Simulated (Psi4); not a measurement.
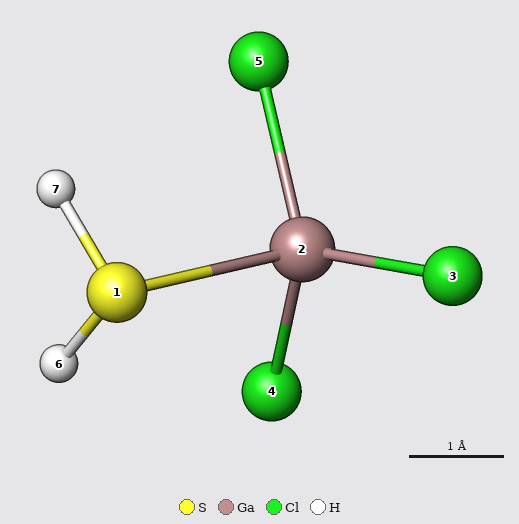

**Figure 1.** The input geometry (ball-and-stick view, seen at a tilt; atoms are numbered from 1 in the order of the input). Sticks mark near contacts.

Property calculation, with input and output: GaH$_{2}$SCl$_{3}$

The run: property calculation of GaH$_{2}$SCl$_{3}$, SMILES [SH2+][Ga-]([Cl])([Cl])[Cl]. Method and program: PBE0/def2-TZVPP, RKS, dispersion D4 (Psi4 1.11).

The geometry was optimised with PBE0/def2-TZVP.

**The input (input.inp)**
```
memory 3300 MB

molecule m {
  0 1
  S
  Ga 1 R2
  Cl 2 R3 1 A3
  Cl 2 R4 3 A4 1 D4
  Cl 2 R5 3 A5 1 D5
  H 1 R6 2 A6 3 D6
  H 1 R7 6 A7 2 D7

  R2 = 2.537276
  R3 = 2.139427
  A3 = 100.81204
  R4 = 2.150138
  A4 = 117.52352
  D4 = -106.28284
  R5 = 2.150336
  A5 = 117.50957
  D5 = 106.30946
  R6 = 1.345311
  A6 = 93.73877
  D6 = -135.42193
  R7 = 1.345367
  A7 = 93.08657
  D7 = 94.02996
  units angstrom
  symmetry c1
}

set {
  reference            rks
  scf_type             df
  dft_radial_points    99
  dft_spherical_points 590
}

result, w = energy("pbe0-d4/def2-TZVPP", return_wfn=True)
oeprop(w, "DIPOLE", "MULLIKEN_CHARGES", "LOWDIN_CHARGES", "WIBERG_LOWDIN_INDICES", title="PBE0-D4")
print_variables()
```

Launched with:
```bash
psi4 input.inp input.out -n 2
```

**Log**
```
Psi4 1.11 release

   => Loading Basis Set <=

    Name: DEF2-TZVPP
    Role: ORBITAL
    Keyword: BASIS

   => PBE0-D4(BJ,EEQ)ATM: Empirical Dispersion <=

        a1 =       0.400856
        a2 =       5.029288
       alp =      16.000000
        s6 =       1.000000
        s8 =       1.200655
        s9 =       1.000000
        ga =       3.000000
        gc =       2.000000
        wf =       6.000000

         ---------------------------------------------------------
                                   SCF
                              RKS Reference
                        2 Threads,   3147 MiB Core
         ---------------------------------------------------------

  ==> Geometry <==

    Molecular point group: c1
    Full point group: C1

    Geometry (in Angstrom), charge = 0, multiplicity = 1:

       Center              X                  Y                   Z               Mass
    ------------   -----------------  -----------------  -----------------  -----------------
         S            0.000352261247    -0.017488990129    -2.303159476028    31.972071174400
         GA           0.000352261247    -0.017488990129     0.234116523972    68.925573500000
         CL           0.000352261247    -2.118936567901     0.635446769788    34.968852682000
         CL           1.830657658892     1.058767286846     0.572861260714    34.968852682000
         CL          -1.830105222582     1.058582579951     0.573881573460    34.968852682000
         H            0.942590162220     0.938729525165    -2.390883906495     1.007825032230
         H           -1.009247135029     0.867221875820    -2.392647505394     1.007825032230

  Running in c1 symmetry.

  Rotational constants: A =      0.03707  B =      0.03672  C =      0.03536 [cm^-1]
  Rotational constants: A =   1111.18803  B =   1100.83530  C =   1060.05921 [MHz]
  Nuclear repulsion =  777.029243117249734

  Charge       = 0
  Multiplicity = 1
  Electrons    = 100
  Nalpha       = 50
  Nbeta        = 50

  ==> Algorithm <==

  SCF Algorithm Type is DF.
  DIIS enabled.
  MOM disabled.
  Fractional occupation disabled.
  Guess Type is SAD.
  Energy threshold   = 1.00e-06
  Density threshold  = 1.00e-06
  Integral threshold = 1.00e-12

  ==> Primary Basis <==

  Basis Set: DEF2-TZVPP
    Blend: DEF2-TZVPP
    Number of shells: 84
    Number of basis functions: 244
    Number of Cartesian functions: 277
    Spherical Harmonics?: true
    Max angular momentum: 3

  ==> DFT Potential <==

   => LibXC <=

    Version 7.1.2

   => Composite Functional: PBE0-D4BJEEQATM <=

    PBE0-d4bjeeqatm Hyb-GGA Exchange-Correlation Functional

    Deriv               =              1
    GGA                 =           TRUE
    Meta                =          FALSE

    Exchange Hybrid     =           TRUE
    MP2 Hybrid          =          FALSE

   => Exchange Functionals <=

    0.7500   Perdew, Burke & Ernzerhof

   => Exact (HF) Exchange <=

    0.2500               HF

   => Correlation Functionals <=

    1.0000   Perdew, Burke & Ernzerhof

   => LibXC Density Thresholds  <==

    XC_HYB_GGA_XC_PBEH:  1.00E-15

   => Molecular Quadrature <=

    Radial Scheme          =       TREUTLER
    Pruning Scheme         =           NONE
    Nuclear Scheme         =       TREUTLER

    Blocking Scheme        =         OCTREE
    BS radius alpha        =              1
    Pruning alpha          =              1
    Radial Points          =             99
    Spherical Points       =            590
    Total Points           =         383297
    Total Blocks           =           2857
    Max Points             =            256
    Max Functions          =            209
    Weights Tolerance      =       1.00E-15

   => Loading Basis Set <=

    Name: (DEF2-TZVPP AUX)
    Role: JKFIT
    Keyword: DF_BASIS_SCF

  ==> Integral Setup <==

  DFHelper Memory: AOs need 0.337 GiB; user supplied 0.774 GiB.
  SCF_SUBTYPE=INCORE selected. In-core MEM_DF algorithm will be used.
  Using in-core AOs.

  ==> MemDFJK: Density-Fitted J/K Matrices <==

    J tasked:                   Yes
    K tasked:                   Yes
    wK tasked:                   No
    Memory [MiB]:               792
    Algorithm:                 Core
    Schwarz Cutoff:           1E-12
    Mask sparsity (%):      12.3354
    Fitting Condition:        1E-10

   => Auxiliary Basis Set <=

  Basis Set: (DEF2-TZVPP AUX)
    Blend: DEF2-UNIVERSAL-JKFIT
    Number of shells: 224
    Number of basis functions: 814
    Number of Cartesian functions: 1031
    Spherical Harmonics?: true
    Max angular momentum: 5

  Cached 100.0% of DFT collocation blocks in 1.531 [GiB].

  Minimum eigenvalue in the overlap matrix is 2.8421470219E-03.
  Reciprocal condition number of the overlap matrix is 5.3702502825E-04.
    Using symmetric orthogonalization.

  ==> Pre-Iterations <==

  SCF Guess: Superposition of Atomic Densities via on-the-fly atomic UHF (no occupation information).

   -------------------------
    Irrep   Nso     Nmo
   -------------------------
     A        244     244
   -------------------------
    Total     244     244
   -------------------------

  ==> Iterations <==

                           Total Energy        Delta E     RMS |[F,P]|

   @DF-RKS iter SAD: -3700.95624880036075   -3.70096e+03   0.00000e+00
   @DF-RKS iter   1: -3702.01678279339876   -1.06053e+00   1.40016e-02 DIIS/ADIIS
   @DF-RKS iter   2: -3641.23642436389719    6.07804e+01   4.12518e-02 DIIS/ADIIS
   @DF-RKS iter   3: -3703.92664550673680   -6.26902e+01   2.99080e-03 DIIS/ADIIS
   @DF-RKS iter   4: -3704.09700519227226   -1.70360e-01   2.32752e-03 DIIS/ADIIS
   @DF-RKS iter   5: -3704.24976218703750   -1.52757e-01   6.19864e-04 DIIS/ADIIS
   @DF-RKS iter   6: -3704.25482304241314   -5.06086e-03   1.27818e-04 DIIS/ADIIS
   @DF-RKS iter   7: -3704.25517300964611   -3.49967e-04   4.65666e-05 DIIS
   @DF-RKS iter   8: -3704.25523291496120   -5.99053e-05   1.05592e-05 DIIS
   @DF-RKS iter   9: -3704.25523522297181   -2.30801e-06   2.52173e-06 DIIS
   @DF-RKS iter  10: -3704.25523534202466   -1.19053e-07   6.02439e-07 DIIS
  Energy and wave function converged.

  ==> Post-Iterations <==

   Electrons on quadrature grid:
      Ntotal   =   99.9999957587 ; deviation = -4.241e-06

    Orbital Energies [Eh]
    ---------------------

    Doubly Occupied:

       1A   -372.953064     2A   -101.691700     3A   -101.691664
       4A   -101.689145     5A    -89.113240     6A    -46.095060
       7A    -40.809321     8A    -40.807009     9A    -40.806902
      10A     -9.518440    11A     -9.518401    12A     -9.515869
      13A     -8.093723    14A     -7.250052    15A     -7.250014
      16A     -7.247562    17A     -7.245550    18A     -7.245509
      19A     -7.245198    20A     -7.245161    21A     -7.242894
      22A     -7.242623    23A     -6.029297    24A     -6.026723
      25A     -6.023018    26A     -5.611926    27A     -3.882066
      28A     -3.877278    29A     -3.877061    30A     -0.916292
      31A     -0.915569    32A     -0.915479    33A     -0.905942
      34A     -0.905848    35A     -0.852330    36A     -0.827580
      37A     -0.813998    38A     -0.812330    39A     -0.530706
      40A     -0.496055    41A     -0.454100    42A     -0.394845
      43A     -0.392019    44A     -0.387848    45A     -0.338678
      46A     -0.338416    47A     -0.333376    48A     -0.332078
      49A     -0.331900    50A     -0.323664

    Virtual:

      51A     -0.043132    52A     -0.040299    53A     -0.019021
      54A      0.013195    55A      0.059191    56A      0.062836
      57A      0.136706    58A      0.146050    59A      0.152015
      60A      0.159413    61A      0.166454    62A      0.168574
      63A      0.186221    64A      0.200717    65A      0.207587
      66A      0.250384    67A      0.259635    68A      0.266669
      69A      0.282052    70A      0.307461    71A      0.314848
      72A      0.325695    73A      0.351866    74A      0.358019
      75A      0.361533    76A      0.368583    77A      0.373135
      78A      0.387965    79A      0.391675    80A      0.415411
      81A      0.430571    82A      0.430957    83A      0.434230
      84A      0.461373    85A      0.469139    86A      0.504691
      87A      0.524149    88A      0.524857    89A      0.555612
      90A      0.570541    91A      0.596766    92A      0.600596
      93A      0.616812    94A      0.625929    95A      0.630640
      96A      0.640272    97A      0.642180    98A      0.741826
      99A      0.754722   100A      0.767839   101A      0.787467
     102A      0.805106   103A      0.825621   104A      0.866456
     105A      0.907862   106A      0.911435   107A      0.957609
     108A      0.981178   109A      0.998415   110A      1.054498
     111A      1.055407   112A      1.084062   113A      1.111012
     114A      1.124196   115A      1.141797   116A      1.158645
     117A      1.185502   118A      1.195919   119A      1.217066
     120A      1.242194   121A      1.251640   122A      1.417206
     123A      1.507637   124A      1.545151   125A      1.580692
     126A      1.587394   127A      1.599029   128A      1.708178
     129A      1.721023   130A      1.747236   131A      1.760036
     132A      1.767544   133A      1.776874   134A      1.783842
     135A      1.786272   136A      1.794601   137A      1.803085
     138A      1.854850   139A      1.856611   140A      1.863274
     141A      1.880767   142A      1.881555   143A      1.919028
     144A      1.942525   145A      1.944099   146A      1.946503
     147A      1.978809   148A      1.980171   149A      1.993519
     150A      2.080934   151A      2.099241   152A      2.099577
     153A      2.100043   154A      2.100641   155A      2.102800
     156A      2.105630   157A      2.105998   158A      2.106255
     159A      2.185410   160A      2.186367   161A      2.187002
     162A      2.202524   163A      2.223305   164A      2.231904
     165A      2.235965   166A      2.255300   167A      2.263134
     168A      2.267791   169A      2.271282   170A      2.279580
     171A      2.282554   172A      2.294049   173A      2.304585
     174A      2.318988   175A      2.329250   176A      2.343474
     177A      2.446208   178A      2.572946   179A      2.577611
     180A      2.597132   181A      2.601134   182A      2.621775
     183A      2.667770   184A      2.669127   185A      2.720579
     186A      2.725506   187A      2.860653   188A      2.871448
     189A      3.137754   190A      3.198366   191A      3.200572
     192A      3.348002   193A      3.579579   194A      3.598343
     195A      3.637209   196A      3.682198   197A      3.844026
     198A      3.921866   199A      3.924900   200A      4.002764
     201A      4.054307   202A      4.101671   203A      4.203876
     204A      4.259799   205A      4.269544   206A      4.460695
     207A      4.664203   208A      5.283131   209A      6.774090
     210A      6.774476   211A      6.796328   212A      6.997202
     213A      7.576461   214A      8.073204   215A      8.081674
     216A      8.081999   217A      8.095393   218A      8.098191
     219A      8.121791   220A      8.134382   221A      8.173865
     222A      8.191059   223A      8.194068   224A      8.214209
     225A      8.225868   226A      8.227160   227A      8.268565
     228A      8.273538   229A      8.995564   230A      9.161231
     231A      9.254442   232A     10.779118   233A     10.786954
     234A     10.789760   235A     10.795721   236A     10.814093
     237A     10.818474   238A     11.033870   239A     11.149632
     240A     11.152855   241A     20.649511   242A     24.912422
     243A     24.913367   244A     25.080352

    Final Occupation by Irrep:
              A
    DOCC [    50 ]
    NA   [    50 ]
    NB   [    50 ]

  @DF-RKS Final Energy: -3704.25523534202466

   => Energetics <=

    Nuclear Repulsion Energy =            777.0292431172497345
    One-Electron Energy =               -6693.2364240148253884
    Two-Electron Energy =                2352.0348530826709066
    DFT Exchange-Correlation Energy =    -140.0734026909272814
    Empirical Dispersion Energy =          -0.0095048361922531
    VV10 Nonlocal Energy =                  0.0000000000000000
    Total Energy =                      -3704.2552353420246618

Computation Completed

Properties will be evaluated at   0.000000,   0.000000,   0.000000 [a0]

Properties computed using the SCF density matrix

 Multipole Moments:

 ------------------------------------------------------------------------------------
     Multipole            Electronic (a.u.)      Nuclear  (a.u.)        Total (a.u.)
 ------------------------------------------------------------------------------------

 L = 1.  Multiply by 2.5417464519 to convert [e a0] to [Debye]
 Dipole X            :          0.0484235           -0.0656129           -0.0171894
 Dipole Y            :         -1.3784480            1.8084584            0.4300104
 Dipole Z            :          5.8719973           -7.7086606           -1.8366633
 Magnitude           :                                                    1.8864083

 ------------------------------------------------------------------------------------

	total time  =         19 seconds =       0.32 minutes

Properties will be evaluated at   0.000000,   0.000000,   0.000000 [a0]

Properties computed using the PBE0-D4 density matrix

 Multipole Moments:

 ------------------------------------------------------------------------------------
     Multipole            Electronic (a.u.)      Nuclear  (a.u.)        Total (a.u.)
 ------------------------------------------------------------------------------------

 L = 1.  Multiply by 2.5417464519 to convert [e a0] to [Debye]
 Dipole X            :          0.0484235           -0.0656129           -0.0171894
 Dipole Y            :         -1.3784480            1.8084584            0.4300104
 Dipole Z            :          5.8719973           -7.7086606           -1.8366633
 Magnitude           :                                                    1.8864083

 ------------------------------------------------------------------------------------
  Mulliken Charges: (a.u.)
   Center  Symbol    Alpha    Beta     Spin     Total
       1     S     8.02646  8.02646  0.00000 -0.05293
       2    GA    15.19956 15.19956  0.00000  0.60088
       3    CL     8.63969  8.63969  0.00000 -0.27939
       4    CL     8.64680  8.64680  0.00000 -0.29360
       5    CL     8.64673  8.64673  0.00000 -0.29345
       6     H     0.42039  0.42039  0.00000  0.15922
       7     H     0.42036  0.42036  0.00000  0.15927

   Total alpha = 50.00000, Total beta = 50.00000, Total charge =  0.00000

  Lowdin Charges: (a.u.)
   Center  Symbol    Alpha    Beta     Spin     Total
       1     S     7.65645  7.65645  0.00000  0.68711
       2    GA    16.00032 16.00032  0.00000 -1.00065
       3    CL     8.41099  8.41099  0.00000  0.17801
       4    CL     8.41932  8.41932  0.00000  0.16135
       5    CL     8.41948  8.41948  0.00000  0.16103
       6     H     0.54667  0.54667  0.00000 -0.09334
       7     H     0.54676  0.54676  0.00000 -0.09351

  Total alpha = 50.00000, Total beta = 50.00000, Total charge =  0.00000

  Wiberg Bond Indices using Orthogonal Lowdin Orbitals:

  Irrep: 1 Size: 7 x 7

                 1                   2                   3                   4                   5

    1     0.00000000000000     0.77174719561354     0.04203156881808     0.04914471149439     0.04945717076186
    2     0.77174719561354     0.00000000000000     1.81422331245324     1.77849458627718     1.77759043198039
    3     0.04203156881808     1.81422331245324     0.00000000000000     0.04923899319465     0.04928158980331
    4     0.04914471149439     1.77849458627718     0.04923899319465     0.00000000000000     0.04881260783574
    5     0.04945717076186     1.77759043198039     0.04928158980331     0.04881260783574     0.00000000000000
    6     1.16688880502845     0.07035429734970     0.00467240687496     0.01492219433450     0.00450998894314
    7     1.16677261524795     0.07028441078434     0.00445036522135     0.00465326421956     0.01547348108220

                 6                   7

    1     1.16688880502845     1.16677261524795
    2     0.07035429734970     0.07028441078434
    3     0.00467240687496     0.00445036522135
    4     0.01492219433450     0.00465326421956
    5     0.00450998894314     0.01547348108220
    6     0.00000000000000     0.08608640302785
    7     0.08608640302785     0.00000000000000

  Atomic Valences:

 #  #
 Irrep: 1
      1:    3.246042066964277
      2:    6.282694234458395
      3:    1.963898236365589
      4:    1.945266357356017
      5:    1.945125270406636
      6:    1.347434095558607
      7:    1.347720539583268

  Variable Map:
  ----------------------------------------------------------------------------
  "CURRENT ENERGY"                                  =>   -3704.255235342025
  "CURRENT REFERENCE ENERGY"                        =>   -3704.255235342025
  "DD SOLVATION ENERGY"                             =>       0.000000000000
  "DFT FUNCTIONAL TOTAL ENERGY"                     =>   -3704.245730505832
  "DFT TOTAL ENERGY"                                =>   -3704.255235342025
  "DFT VV10 ENERGY"                                 =>       0.000000000000
  "DFT XC ENERGY"                                   =>    -140.073402690927
  "DISPERSION CORRECTION ENERGY"                    =>      -0.009504836192
  "GRID ELECTRONS ALPHA"                            =>      49.999997879341
  "GRID ELECTRONS BETA"                             =>      49.999997879341
  "GRID ELECTRONS TOTAL"                            =>      99.999995758683
  "NUCLEAR REPULSION ENERGY"                        =>     777.029243117250
  "ONE-ELECTRON ENERGY"                             =>   -6693.236424014825
  "PBE0-D4(BJ,EEQ)ATM DISPERSION CORRECTION ENERGY" =>      -0.009504836192
  "PCM POLARIZATION ENERGY"                         =>       0.000000000000
  "PE ENERGY"                                       =>       0.000000000000
  "SCF ITERATION ENERGY"                            =>   -3704.255235342025
  "SCF ITERATIONS"                                  =>      10.000000000000
  "SCF TOTAL ENERGY"                                =>   -3704.255235342025
  "TWO-ELECTRON ENERGY"                             =>    2352.034853082671
  "XC GRID RADIAL POINTS"                           =>      99.000000000000
  "XC GRID SPHERICAL POINTS"                        =>     590.000000000000
  "XC GRID TOTAL POINTS"                            =>  383297.000000000000

  Array Variable Map:
  ----------------------------------------------------------------------------
  "CURRENT DIPOLE"                                  =>      -0.017189410833 ... -1.836663295450 1 by 3
  "PBE0-D4 DIPOLE"                                  =>      -0.017189410833 ... -1.836663295450 1 by 3
  "SCF DIPOLE"                                      =>      -0.017189410833 ... -1.836663295450 1 by 3
  "SCF TOTAL ENERGIES"                              =>   -3700.956248800361 ... -3704.255235342025 1 by 11

    Psi4 run time: 0:00:19.06
```

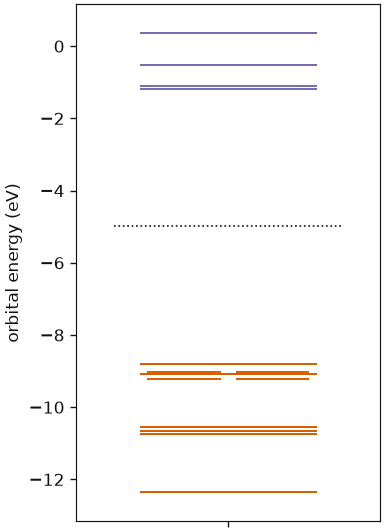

**Figure 2.** Orbital energies near the frontier; the dotted line parts filled from empty levels, and levels within 0.02 eV of each other stand side by side. Highest filled −8.81 eV, lowest empty −1.17 eV, 7.64 eV apart.

**Key numbers**

| quantity | value |
| --- | --- |
| outcome | converged |
| total energy | −3704.255235 hartree |
| dispersion energy | −0.009505 hartree |
| basis functions | 244 |
| HOMO | −8.81 eV |
| LUMO | −1.17 eV |
| dipole moment | 4.79 D |
| hardware | 2 threads of AMD EPYC (Zen 3), 192 GiB of memory available, shared host |
| wall time | 21 s (CPU time 62 s) |
| peak memory | 2.2 GiB |
